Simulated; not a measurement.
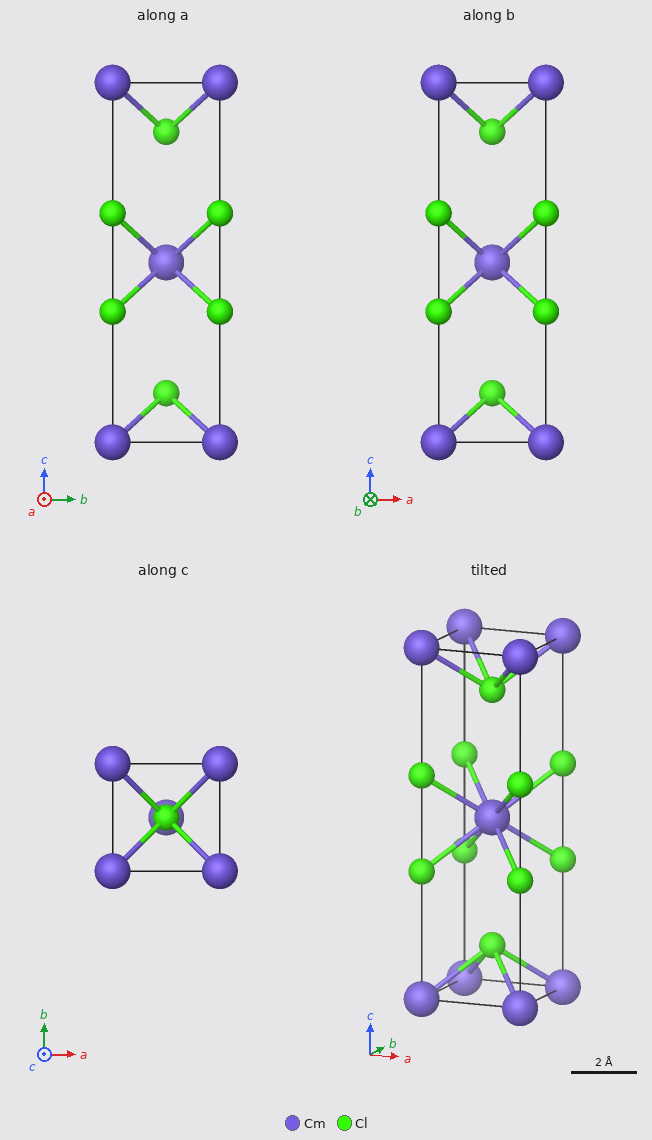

Structure drawing (ball-and-stick), viewed along the a axis, along the b axis, along the c axis and slightly off an axis. The parallelepiped is the conventional unit cell.

Lattice parameters: a = 3.352 Å, b = 3.352 Å, c = 11.234 Å, α = 90.00°, β = 90.00°, γ = 90.00°. Put a along x and b in the xy plane.

### Record the structure as a POSCAR file, with free fractional coordinates to two decimals.

```
Cm Cl
1.0
     3.352    0.000    0.000
     0.000    3.352    0.000
     0.000    0.000   11.234
Cm Cl
2 4
Direct
  0.00 0.00 0.00
  0.50 0.50 0.50
  0.00 0.00 0.36
  0.50 0.50 0.14
  0.50 0.50 0.86
  0.00 0.00 0.64
```

The model was built from a structure type filled with these elements by a generator (whether the compound takes this form wasn't checked). The cell was then strained or its atoms displaced on purpose. It was set up as input for a calculation with the program.

Cost: the LDA fixed-volume relaxation behind this (3 atoms in its input) was stopped at its time limit after 53 s of wall time on 4 threads (processor not recorded). The program was a development build.
